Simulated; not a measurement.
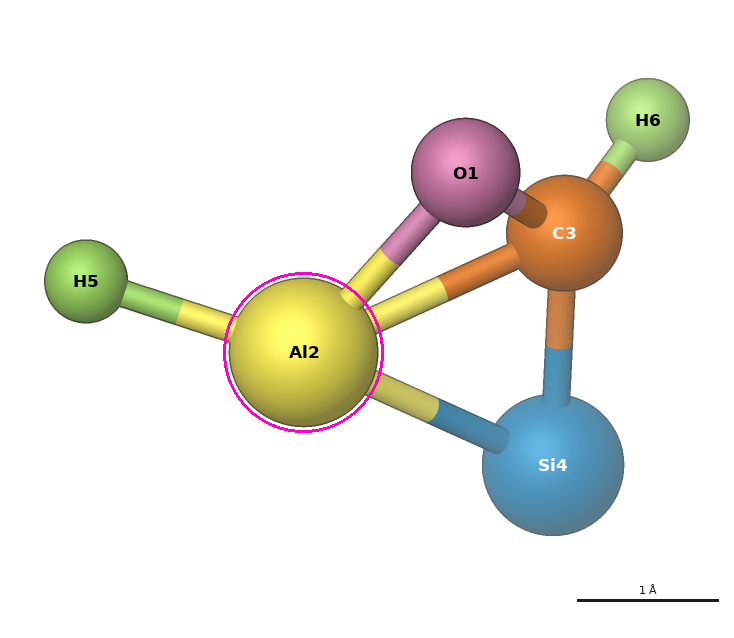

Orthographic view. Atoms fade into the background with distance from the viewer. Charge −1, singlet. The computed structure is the end point of a PBE0-D4/def2-TZVPD optimisation. No frequency run is at hand to confirm it as a minimum.

**Which atoms are bonded to the circled atom?**

The circled atom is Al2; it is bonded to O1, C3, Si4, H5.

**Which two atoms are farthest apart in space?**

H5 and H6, 4.30 Å.

**Which atom is nearest the viewer?**

O1, 0.9 Å in front of the mean position.

The PBE0-D4/def2-TZVPD run behind this (6 atoms in its input) took 49 s of wall time on 2 threads of Arm Neoverse V2. The host was shared, so the time is rough. The program was a development build.
